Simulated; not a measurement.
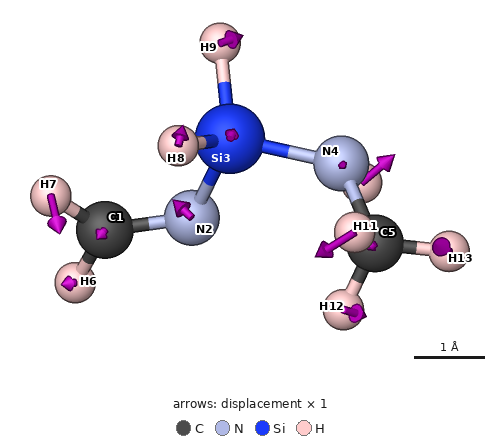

This is a relaxation of C2H8N2Si (coarse preliminary run). The starting structure is drawn; purple arrows show the displacements, at their true length. The two geometries are superimposed by the best rigid fit.

A ball-and-stick model, seen at a tilt.

The start comes from a force field.

All numbers below come from RKS PBE-D4/def2-SVP.

The input:
```yaml
crystal:
  periodic: [false, false, false]
  atoms:
    - {symbol: C, position_ang: [-0.667600, 2.163500, 0.908400]}
    - {symbol: N, position_ang: [-0.565100, 1.351400, -0.053900]}
    - {symbol: Si, position_ang: [0.871900, 0.438300, -0.032800]}
    - {symbol: N, position_ang: [0.539400, -0.886400, -0.967300]}
    - {symbol: C, position_ang: [-0.273900, -2.050200, -0.480500]}
    - {symbol: H, position_ang: [-1.634100, 2.835300, 0.920000]}
    - {symbol: H, position_ang: [0.031200, 2.396300, 1.719500]}
    - {symbol: H, position_ang: [1.259300, 0.034300, 1.355100]}
    - {symbol: H, position_ang: [1.979000, 1.217400, -0.645000]}
    - {symbol: H, position_ang: [-0.063200, -0.492200, -1.709100]}
    - {symbol: H, position_ang: [0.255700, -2.548900, 0.364900]}
    - {symbol: H, position_ang: [-1.249000, -1.749400, -0.079400]}
    - {symbol: H, position_ang: [-0.463300, -2.744000, -1.285000]}
basis:
  gaussian: {orbitals: def2-SVP}
hamiltonian: {xc: pbe, dispersion: d4}
relax: {f_tol: 0.03, max_steps: 200}
```

Command:
```bash
dft run in.yaml --threads 4 --pin off --events-out ev --progress --plain --max-ram 10444MiB
```

Which element moves most?

Answer. Hydrogen: up to 0.77 Å, against 0.42 Å for nitrogen.

Describe the change and its energy.

Answer. The largest moves after the best rigid fit, 0.77 Å, are those of H7 and H11. By element the largest moves are H 0.77 Å, N 0.42 Å, Si 0.23 Å, C 0.22 Å. Near-neighbour distances that change, for instance: Si3–N4 1.655 → 1.734 Å, N2–Si3 1.703 → 1.781 Å, C1–H6 1.177 → 1.117 Å, N4–C5 1.501 → 1.453 Å. Bond angles that change, for instance: Si3–N4–H10 102.5° → 116.7°, C5–N4–H10 102.3° → 113.6°, C1–N2–Si3 113.8° → 123.4°. Among other motions, groups turn about N2–Si3 by about 40°. The energy falls by 75.8 kJ/mol in 13 accepted moves (14 points after the start). The largest force component goes from 3.2 to 0.025 eV/Å. The line search rejected the trial step at point 12 of the run, counted from 0. The run took 16 s on 4 threads of Arm Neoverse V2, on a shared host.
